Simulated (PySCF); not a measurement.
C3H11NO3Si3

The calculation's input:

```
{"job": {"kind": "nmr", "xc": "PBE0", "basis": "pcSseg-1"}, "charge": 0, "multiplicity": 1}
C     -1.559135    -0.411799     2.087786
C     -1.975339     0.016168     0.905541
Si    -0.948196    -0.036493    -0.671721
C     -0.697730     1.784300    -1.255157
O     -0.639633     2.159777    -2.396903
O     -0.562640     2.667012    -0.235968
N      0.614362    -0.756466    -0.448561
Si     1.037272    -2.242219    -1.265394
Si     1.869922     0.029282     0.496528
O      1.287754     1.223141     1.409802
H     -0.568455    -0.813284     2.220790
H     -2.180285    -0.372253     2.969488
H     -2.982989     0.409763     0.827527
H     -1.622918    -0.730884    -1.769938
H     -0.422280     3.567594    -0.581571
H     -0.179347    -3.041727    -1.394180
H      2.018698    -2.926273    -0.426170
H      1.611796    -1.950727    -2.578891
H      2.875096     0.523407    -0.448496
H      2.392910    -0.905804     1.482634
H      0.622218     1.824427     1.072382
```

Launched as:

```sh
OMP_NUM_THREADS=1 python probes_run.py task.json out
```

Geometry: GFN2-xTB.

Method: PySCF, PBE0/pcSseg-1, SCF density, gas phase, non-relativistic.

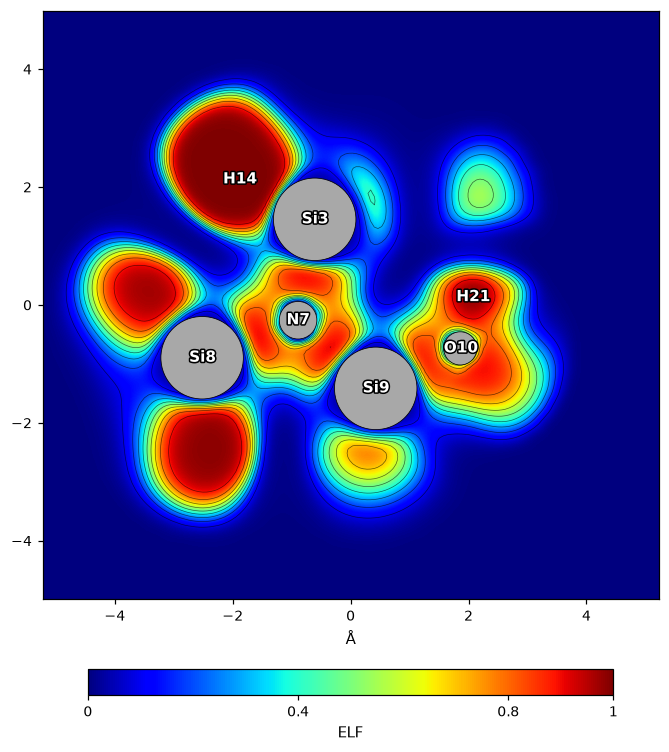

Figure 1. Electron localisation function on the plane of atoms Si3, N7 and Si8. Grey discs cover the atomic cores.

What does the map show?

Answer. The section cuts through Si, N, O and H sites. Si–O (1.61 Å): the ELF peaks at about 0.85 between the atoms (a short, strongly polar bond). Si–N (1.73 Å): the ELF peaks at about 0.90 between the atoms; a polar covalent bond. O–H (0.96 Å): the ELF climbs to about 1 towards the hydrogen, as it does in any bond to H: a covalent bond by its length. The ELF also peaks beside O10, away from the bonds: lone-pair regions.

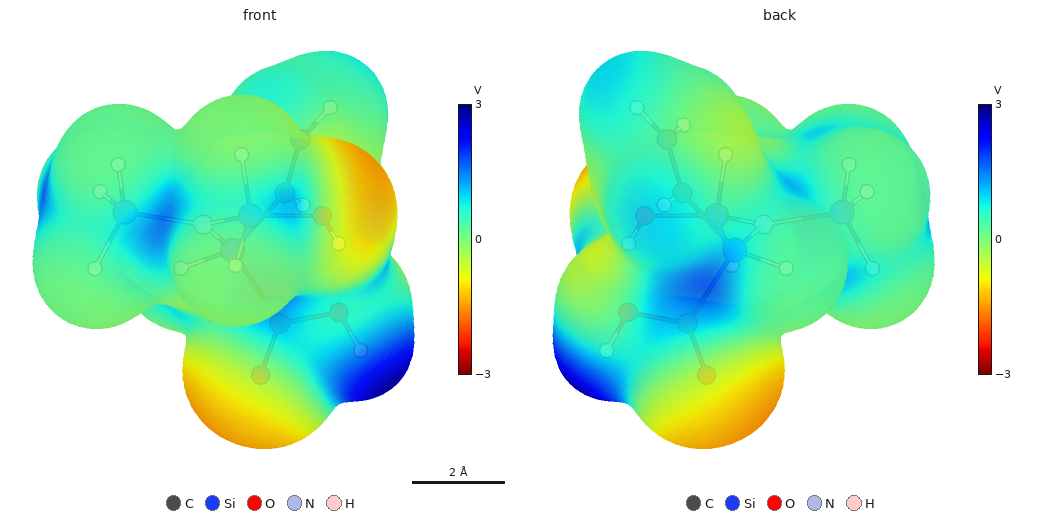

Figure 2. The electrostatic potential painted on the density surface at 0.002 e/bohr³, seen from the front and from behind; the colour scale runs from red (negative) to blue (positive).

Describe the electrostatic potential map.

Answer. The most negative region (about −1.5 V) lies over O5 and O10, the most positive (about +2.7 V) over H15.

What dipole moment does the calculation give?

Answer. Its dipole moment is 1.39 D.

Time and hardware: the PBE0/pcSseg-1 NMR shielding run behind this (21 atoms in its input) needed 2.3 min on one thread of Arm Neoverse V1, with a peak memory of 1.1 GiB. The host was shared, so the time is rough.
